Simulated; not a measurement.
# Cr(100) / 3 layers MgO / Cr(100): current against voltage, part 2 of 2

Aim: the current through Cr(100) / 3 layers MgO / Cr(100) against voltage, with the density solved under bias.

unnamed code; plane-wave DFT, PBE+D3(BJ), PAW files; relaxation of a short slab with its lowest layers held; PAW set soft_1 (the session's first sound run).

So far. Step 2 (Relaxation of a short slab): One spacing between layers goes from 1.44 Å at the start to 1.13 Å. The largest force component on a free atom ends at 0.012 eV/Å, under the tolerance of 0.03, after 8 steps.

### Step 3. Under bias

This step: plane-wave DFT, PBE, PAW files; density and current solved under bias between two reservoirs (Landauer), middle relaxed in a short slab, bulk layers laid on; PAW set soft_1.

System of this step: Cr(100) / 3 layers MgO / Cr(100). The cell holds 37 atoms: 31 Cr, 3 O and 3 Mg. Its edges and angles: a = 2.884 Å, b = 2.884 Å, c = 63.701 Å, α = 90.0°, β = 90.0°, γ = 90.0°. It derives from MgO and Cr. Regions: left lead, 16 atoms (16 Cr); barrier, 6 atoms (3 O and 3 Mg); right lead, 15 atoms (15 Cr). Vacuum lies along c.

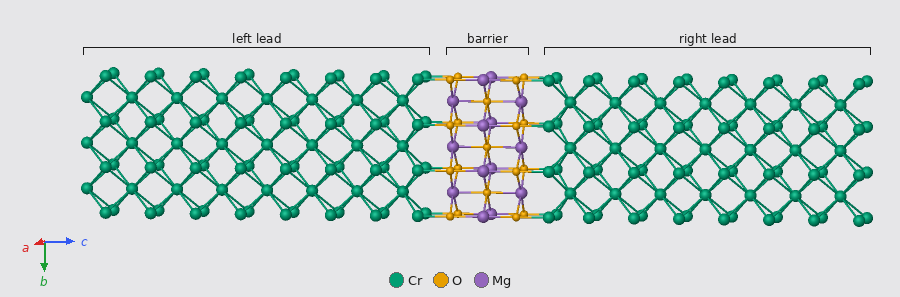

The cell of this step (chromium teal, oxygen orange, magnesium purple). 1×3×1 cells are drawn. Some periodic images of atoms are drawn too.

Contents of input.yaml:

```yaml
crystal:
  lattice:
    - [2.8839, 0.0, 0.0]
    - [0.0, 2.8839, 0.0]
    - [0.0, 0.0, 63.7013754491]
  atoms:
    - { symbol: Cr, position: [0.5, 0.5, 0.1098877371] }
    - { symbol: Cr, position: [0.0, 0.0, 0.1325238261] }
    - { symbol: Cr, position: [0.5, 0.5, 0.155159915] }
    - { symbol: Cr, position: [0.0, 0.0, 0.1777960039] }
    - { symbol: Cr, position: [0.5, 0.5, 0.2004320929] }
    - { symbol: Cr, position: [0.0, 0.0, 0.2230681818] }
    - { symbol: Cr, position: [0.5, 0.5, 0.2457042707] }
    - { symbol: Cr, position: [0.0, 0.0, 0.2683403597] }
    - { symbol: Cr, position: [0.5, 0.5, 0.2909764486] }
    - { symbol: Cr, position: [0.0, 0.0, 0.3136125375] }
    - { symbol: Cr, position: [0.5, 0.5, 0.3362486265] }
    - { symbol: Cr, position: [0.0, 0.0, 0.3588847154] }
    - { symbol: Cr, position: [0.5, 0.5, 0.3815208044] }
    - { symbol: Cr, position: [0.0, 0.0, 0.4041568933] }
    - { symbol: Cr, position: [0.5, 0.5, 0.4273292391] }
    - { symbol: Cr, position: [0.0, 0.0, 0.4463313837] }
    - { symbol: O, position: [0.0, 0.0, 0.4788988901] }
    - { symbol: Mg, position: [0.5, 0.5, 0.4778233906] }
    - { symbol: O, position: [0.5, 0.5, 0.5120835847] }
    - { symbol: Mg, position: [0.0, 0.0, 0.5121587702] }
    - { symbol: O, position: [0.0, 0.0, 0.5453615447] }
    - { symbol: Mg, position: [0.5, 0.5, 0.5465297737] }
    - { symbol: Cr, position: [0.0, 0.0, 0.5780690724] }
    - { symbol: Cr, position: [0.5, 0.5, 0.5958431067] }
    - { symbol: Cr, position: [0.0, 0.0, 0.6184791956] }
    - { symbol: Cr, position: [0.5, 0.5, 0.6411152846] }
    - { symbol: Cr, position: [0.0, 0.0, 0.6637513735] }
    - { symbol: Cr, position: [0.5, 0.5, 0.6863874625] }
    - { symbol: Cr, position: [0.0, 0.0, 0.7090235514] }
    - { symbol: Cr, position: [0.5, 0.5, 0.7316596403] }
    - { symbol: Cr, position: [0.0, 0.0, 0.7542957293] }
    - { symbol: Cr, position: [0.5, 0.5, 0.7769318182] }
    - { symbol: Cr, position: [0.0, 0.0, 0.7995679071] }
    - { symbol: Cr, position: [0.5, 0.5, 0.8222039961] }
    - { symbol: Cr, position: [0.0, 0.0, 0.844840085] }
    - { symbol: Cr, position: [0.5, 0.5, 0.8674761739] }
    - { symbol: Cr, position: [0.0, 0.0, 0.8901122629] }
kpoints:
  mp_grid: { grid: [7, 7, 1] }
hamiltonian:
  xc: pbe
  pseudopotentials: { kind: paw, paw: { folder: soft_1 } }
scf:
  occupations: { method: fermi_dirac, width: 0.1 }
  max_iter: 80
output:
  current_voltage:
    leads: [[5, 7], [30, 32]]
    bias: [0.25, 0.5, 1.0]
    kmesh: [18, 18]
    de: 0.036
    electrode_ends: [15, 22]
  write_potential: true
  write_density: true
  volumetric_format: npy
  elf: true
```

Command:

```bash
dft run input.yaml --threads 4 --pin off --max-ram 15360MiB --backend cpu --events-out ev --progress --plain --runs-dir out
```

Numbers of over 12 decimals in the logs are rounded to 6 here.

The log of the run:

```text
[...]
Crystal: 37 atoms, lattice volume = 529.797 Å³
Basis set: ecut = 420 eV, 10321 PW (Γ)
Bands: 290, of which v1, the nominal top of the filled ones, is band 241 counted from 1 (240 counted from 0)
Symmetry: 8 space group operations
[...]
k-points: 10 of 49
[...]
SCF iter   1: F=—  HF=-112246.887880 eV  |F-HF|=—  |Δ(HF+E_count)|=         —  Δρ=2.23e-1  dr2=1.41e3  ethr=3.10e-3  ⟨swp⟩=6.7  Hψ=12427  notcnv=0
[...]
SCF iter  18: F=-112185.354985 eV  HF=-112185.354985 eV  |F-HF|=4.49e-8  |Δ(HF+E_count)|=   2.20e-8  Δρ=1.47e-6  dr2=6.14e-8  ethr=2.07e-11  ⟨swp⟩=13.1  Hψ=9811  notcnv=0
SCF 1 converged in 18 iterations: F = -112185.354985 eV  dr2 = 6.14e-8
[...]
bias +0 V, iteration  1: dr2 2.11e-2 eV, mean Fermi level 13.5074 eV
bias +0 V, iteration  2: dr2 6.51e-3 eV, mean Fermi level 13.5118 eV
bias +0 V, iteration  3: dr2 1.62e-3 eV, mean Fermi level 13.5094 eV
bias +0 V, iteration  4: dr2 3.70e-4 eV, mean Fermi level 13.5093 eV
bias +0 V, iteration  5: dr2 4.43e-5 eV, mean Fermi level 13.5096 eV
bias +0 V, iteration  6: dr2 2.91e-6 eV, mean Fermi level 13.5097 eV
bias +0 V, iteration  7: dr2 5.49e-7 eV, mean Fermi level 13.5098 eV
bias +0 V, iteration  8: dr2 8.91e-8 eV, mean Fermi level 13.5098 eV
bias +0.25 V, iteration  1: dr2 3.26e2 eV, mean Fermi level 13.5071 eV
bias +0.25 V, iteration  2: dr2 9.63e1 eV, mean Fermi level 13.5081 eV
bias +0.25 V, iteration  3: dr2 3.35e0 eV, mean Fermi level 13.5030 eV
bias +0.25 V, iteration  4: dr2 4.10e-2 eV, mean Fermi level 13.5070 eV
bias +0.25 V, iteration  5: dr2 2.86e-3 eV, mean Fermi level 13.5065 eV
bias +0.25 V, iteration  6: dr2 6.23e-4 eV, mean Fermi level 13.5065 eV
bias +0.25 V, iteration  7: dr2 1.77e-4 eV, mean Fermi level 13.5067 eV
bias +0.25 V, iteration  8: dr2 5.10e-5 eV, mean Fermi level 13.5067 eV
bias +0.25 V, iteration  9: dr2 1.26e-5 eV, mean Fermi level 13.5067 eV
bias +0.25 V, iteration 10: dr2 1.26e-6 eV, mean Fermi level 13.5067 eV
bias +0.25 V, iteration 11: dr2 1.95e-7 eV, mean Fermi level 13.5067 eV
bias +0.25 V, iteration 12: dr2 1.87e-8 eV, mean Fermi level 13.5067 eV
bias +0.5 V, iteration  1: dr2 2.21e-3 eV, mean Fermi level 13.5037 eV
bias +0.5 V, iteration  2: dr2 6.76e-4 eV, mean Fermi level 13.5037 eV
bias +0.5 V, iteration  3: dr2 7.32e-5 eV, mean Fermi level 13.5037 eV
bias +0.5 V, iteration  4: dr2 1.11e-5 eV, mean Fermi level 13.5037 eV
bias +0.5 V, iteration  5: dr2 1.52e-6 eV, mean Fermi level 13.5037 eV
bias +0.5 V, iteration  6: dr2 2.08e-7 eV, mean Fermi level 13.5037 eV
bias +0.5 V, iteration  7: dr2 6.40e-8 eV, mean Fermi level 13.5037 eV
bias +1 V, iteration  1: dr2 3.23e-4 eV, mean Fermi level 13.4977 eV
bias +1 V, iteration  2: dr2 3.03e-5 eV, mean Fermi level 13.4977 eV
bias +1 V, iteration  3: dr2 6.54e-6 eV, mean Fermi level 13.4976 eV
bias +1 V, iteration  4: dr2 2.62e-6 eV, mean Fermi level 13.4976 eV
bias +1 V, iteration  5: dr2 1.09e-6 eV, mean Fermi level 13.4975 eV
bias +1 V, iteration  6: dr2 6.90e-7 eV, mean Fermi level 13.4975 eV
bias +1 V, iteration  7: dr2 1.38e-7 eV, mean Fermi level 13.4975 eV
bias +1 V, iteration  8: dr2 2.04e-8 eV, mean Fermi level 13.4975 eV
transmission: 204 of 1980 steps passed
transmission: 396 of 1980 steps passed
[...]
transmission: 1980 of 1980 steps passed
[...]
SCF converged after 18 iterations
Free energy (F): -112185.354985 eV
[...]
Internal energy: -112184.269465 eV  (E = F + TS)
E sigma→0 (E₀):  -112184.812225 eV
Entropy (-TS):   -1.085520 eV (-29.338 meV/atom)
Fermi energy:    13.508392 eV
[...]
--- Band table (eV; the first three rows and the last of 10) ---
  k-point 0: bands = [... 237 lower, 13.1927, 13.2270, 13.2919, 13.2919, 13.2947, 13.3304, 13.3307, 13.4013, ... 45 higher]
  k-point 1: bands = [... 237 lower, 13.4082, 13.4232, 13.5124, 13.5165, 13.5170, 13.5943, 13.6084, 13.6182, ... 45 higher]
  k-point 2: bands = [... 237 lower, 13.2919, 13.3527, 13.4200, 13.5435, 13.6305, 13.6472, 13.6764, 13.7531, ... 45 higher]
  k-point 9: bands = [... 237 lower, 14.0939, 14.1808, 14.2073, 14.3314, 14.4189, 14.4191, 14.4203, 14.4204, ... 45 higher]
--- Current–voltage curve ---
  leads      : [5, 7] from 7.00 to 25.75 and [30, 32] from 37.96 to 56.70 Å, reservoirs outside 18.93 and 44.77
  electrodes : end at 28.43 and 36.82 Å
  density    : 551 bands, filled at a thermal energy of 1.000e-1 eV; current at 300 K
  bias (V)   current (A)   every other point   every other energy   edges, levels   drop (V)   electrons moved   misfit (meV)   iterations
        +0      0.0000e0            0.0000e0             0.0000e0        0.0000e0     +0.000            0.00e0           69.8   8
     +0.25     8.8652e-9           1.0867e-8            8.9001e-9       3.9515e-9     +0.249           2.53e-3           69.5   12
      +0.5     2.0090e-8           1.8314e-8            2.0127e-8       1.6309e-9     +0.498           5.11e-3           68.8   7
        +1     3.0106e-8           2.4212e-8            3.0224e-8       1.1828e-8     +0.996           1.02e-2           67.9   8
  At 0 V the conductance is 2.9452e-8 S, 3.5412e11 S/m².
```

Run time: 35 min. Hardware: 4 threads of Arm Neoverse V1, shared host; peak memory 6.8 GiB.

This step gave:

```yaml
free_energy: -112185.3550 eV
energy_at_zero_smearing: -112184.8122 eV
fermi_energy: 13.51 eV
conductance_at_0_v: 3.54e11 S/m²
conductance_at_0_v_per_cell: 3.80e-4 G₀
current_at_0p25_v: 8.87e-9 A
voltage_drop_at_0p25_v: 0.2490 V
current_at_0p5_v: 2.01e-8 A
voltage_drop_at_0p5_v: 0.4980 V
current_at_1_v: 3.01e-8 A
voltage_drop_at_1_v: 0.9961 V
cell_area: 8.317 Å²
i_v_at_the_lowest_positive_bias_per_cell: 4.58e-4 G₀
```

Cell area 8.317 Å². The current through one cell, I by bias:

| bias (V) | current through one cell, I (nA) |
| --- | --- |
| 0.000 | 0 |
| 0.250 | 8.87 |
| 0.500 | 20.1 |
| 1.000 | 30.1 |

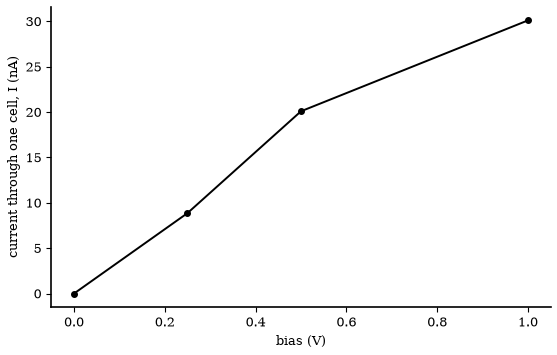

Current through one cell, I against bias.

Curves for up to five of the biases; the window between the two Fermi levels is ±V/2. The transmission per spin, zone mean by energy, zero at the mean Fermi level; read off at these points:

| energy (eV) | 0 V | 0.25 V | 0.5 V | 1 V |
| --- | --- | --- | --- | --- |
| -0.76 | - | - | - | 0.00177 |
| -0.65 | - | - | - | 0.00340 |
| -0.60 | - | - | - | 6.6e-4 |
| -0.47 | - | - | 0.00137 | 5.4e-4 |
| -0.40 | - | - | 0.00108 | 5.7e-4 |
| -0.32 | - | 0.00182 | 6.8e-4 | 4.5e-4 |
| -0.20 | 0.0212 | 7.1e-4 | 7.2e-4 | 4.5e-4 |
| -0.07 | 4.0e-4 | 0.00101 | 5.4e-4 | 4.0e-4 |
| 0.00 | 3.3e-4 | 3.1e-4 | 5.1e-4 | 3.5e-4 |
| 0.20 | 2.8e-4 | 2.5e-4 | 2.3e-4 | 2.2e-4 |
| 0.40 | - | - | 1.2e-4 | 1.1e-4 |
| 0.60 | - | - | - | 2.2e-4 |

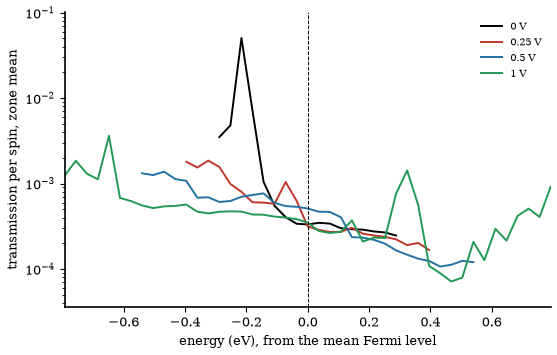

Transmission per spin, zone mean against energy.

The open channels of the leads at 0 V, zone mean by energy, zero at the Fermi level:

| energy (eV) | channels left | channels right |
| --- | --- | --- |
| -0.288 | 1.19 | 1.22 |
| -0.252 | 1.22 | 1.22 |
| -0.216 | 1.19 | 1.22 |
| -0.180 | 1.23 | 1.19 |
| -0.144 | 1.23 | 1.23 |
| -0.108 | 1.31 | 1.28 |
| -0.072 | 1.43 | 1.40 |
| -0.036 | 1.34 | 1.41 |
| 0.000 | 1.29 | 1.31 |
| 0.036 | 1.34 | 1.29 |
| 0.072 | 1.33 | 1.36 |
| 0.108 | 1.33 | 1.38 |
| 0.144 | 1.34 | 1.34 |
| 0.180 | 1.28 | 1.35 |
| 0.216 | 1.55 | 1.55 |
| 0.252 | 1.60 | 1.60 |
| 0.288 | 1.69 | 1.62 |

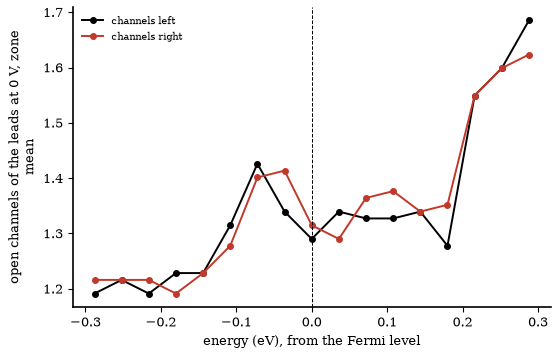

Open channels of the leads at 0 V, zone mean against energy.

The Hartree potential energy less that at 0 V, planar mean by z:

| z (Å) | 0.25 V (eV) | 0.5 V (eV) | 1 V (eV) |
| --- | --- | --- | --- |
| 2.5 | 0.0595 | 0.120 | 0.241 |
| 5.0 | 0.117 | 0.234 | 0.469 |
| 7.5 | 0.122 | 0.244 | 0.487 |
| 10.0 | 0.122 | 0.244 | 0.488 |
| 12.5 | 0.122 | 0.244 | 0.488 |
| 15.0 | 0.122 | 0.244 | 0.487 |
| 17.5 | 0.122 | 0.243 | 0.486 |
| 20.0 | 0.122 | 0.244 | 0.488 |
| 22.5 | 0.122 | 0.244 | 0.488 |
| 25.0 | 0.122 | 0.244 | 0.487 |
| 27.5 | 0.122 | 0.244 | 0.488 |
| 30.0 | 0.0916 | 0.185 | 0.369 |
| 32.5 | 0.00111 | 0.00157 | 0.00116 |
| 35.0 | -0.0904 | -0.183 | -0.369 |
| 37.5 | -0.128 | -0.257 | -0.514 |
| 40.0 | -0.128 | -0.256 | -0.512 |
| 42.5 | -0.128 | -0.255 | -0.511 |
| 45.0 | -0.127 | -0.253 | -0.507 |
| 47.5 | -0.127 | -0.255 | -0.509 |
| 50.0 | -0.128 | -0.256 | -0.512 |
| 52.5 | -0.128 | -0.256 | -0.513 |
| 55.0 | -0.128 | -0.256 | -0.513 |
| 57.5 | -0.130 | -0.260 | -0.521 |
| 60.0 | -0.0976 | -0.194 | -0.387 |
| 62.5 | -0.0350 | -0.0692 | -0.136 |

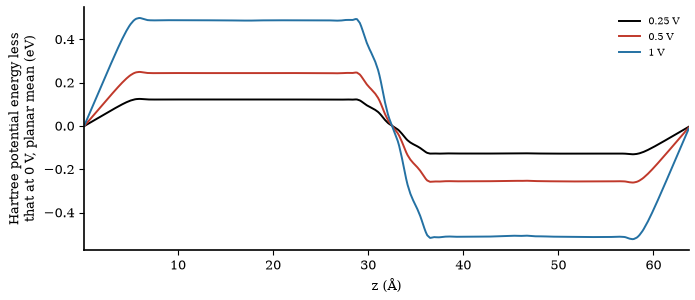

Hartree potential energy less that at 0 V, planar mean against z.

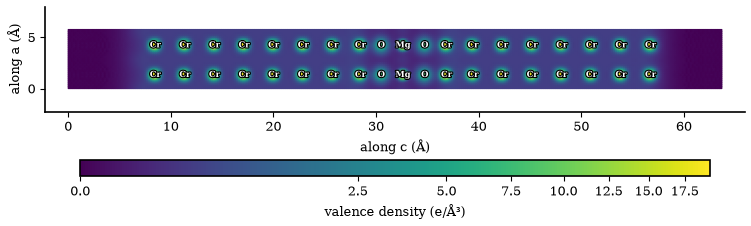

Valence density in the ca plane at fractional y = 0.000, with atoms of Cr and O and Mg within 0.2 Å of it. It is the smooth field of the valence electrons, not physical close to the nuclei. The map starts off the cell's origin, so that atoms lie inside it. The colour scale is stretched toward low values.

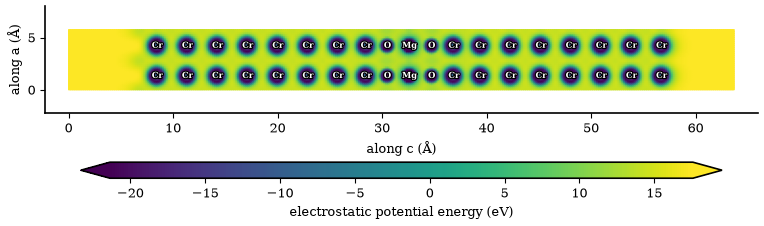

Electrostatic potential energy in the ca plane at fractional y = 0.000, with atoms of Cr and O and Mg within 0.2 Å of it. With pseudopotentials it is smooth inside the atoms' cores, unlike the true potential. The map starts off the cell's origin, so that atoms lie inside it.

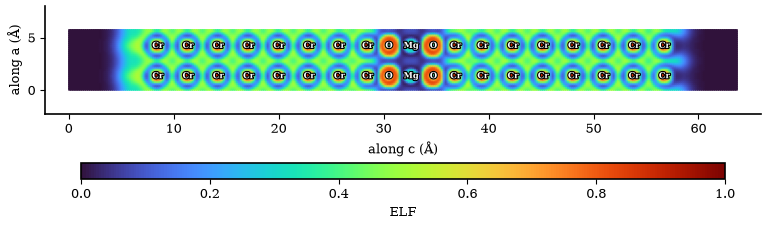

ELF in the ca plane at fractional y = 0.000, with atoms of Cr and O and Mg within 0.2 Å of it. It is the smooth field of the valence electrons, not physical close to the nuclei. The map starts off the cell's origin, so that atoms lie inside it.

The biased cycles converged, and the potential of a lead differs from one period to the next by at most 70 meV, more than the few hundredths of an eV wanted.

By hand: at 1 V the transmission averages 4.2e-4 per spin between −V/2 and V/2, so I ≈ G0 T V = 7.748×10⁻⁵ S × 4.2e-4 × 1 V = 3.2e-8 A, against 3.0e-8 A from the program's sum.

### Step 4. Slope of the curve

This step: plane-wave DFT, PBE, PAW files; density and current solved under bias between two reservoirs (Landauer), differences of the sweep; PAW set soft_1.

Table of dI/dV by differences by bias:

| bias (V) | dI/dV by differences (G0 a cell) |
| --- | --- |
| 0.125 | 4.6e-4 |
| 0.375 | 5.8e-4 |
| 0.750 | 2.6e-4 |

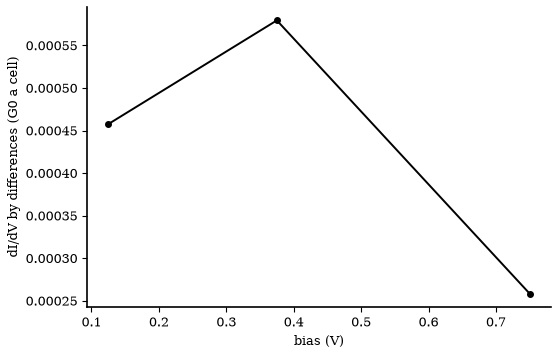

dI/dV by differences against bias.

### Step 5. What came out

| Property | Result |
| --- | --- |
| conductance at 0 V | 3.5e11 S/m² |
| current density at 0.25 V | 1.07e11 A/m² |
| current density at 0.5 V | 2.42e11 A/m² |
| current density at 1 V | 3.62e11 A/m² |
| voltage drop at 1 V | 0.996 V |

What this shows: The junction passes 3.6e11 A/m² at 1 V and has a conductance of 3.5e11 S/m² at 0 V. With 3.8e-4 G0 per surface cell the junction is in the tunnelling regime. 99.6 % of the bias falls between the cuts in the two leads at 1 V, the rest at the reservoirs. I/V changes by a factor of 0.85 from 0.25 to 1 V: the curve is uneven. Inside the window of the last bias the transmission varies by a factor of 20, so the current hangs on where the levels lie against the Fermi energies. The leads' potential fails to repeat by up to 70 meV, more than the few hundredths of an eV wanted. The program's estimate of what unresolved edges and levels may hide is 0.45 times the current at worst; it passes a fifth at 0.25 and 1 V, so those currents, and ratios taken from them, are uncertain by as much. On every other k-point the current differs by up to 23 % (at 0.25 V), so the mesh isn't converged. A semilocal functional makes the barrier's gap too small, which is expected to leave the current too high. The runs have no spin polarisation, although Cr can order magnetically, which would change the channels. The MgO is strained by -3.2 % in plane.

[Logs are printed without paths, hosts, clocks, repeated set-up lines and the standing remarks that a program may print on its own settings, such as how far it seeks lower states.]

[Hosts, paths, dates, database ids (printed as entryN), source tags and the programs' standing remarks are cut or masked in the printed files.]
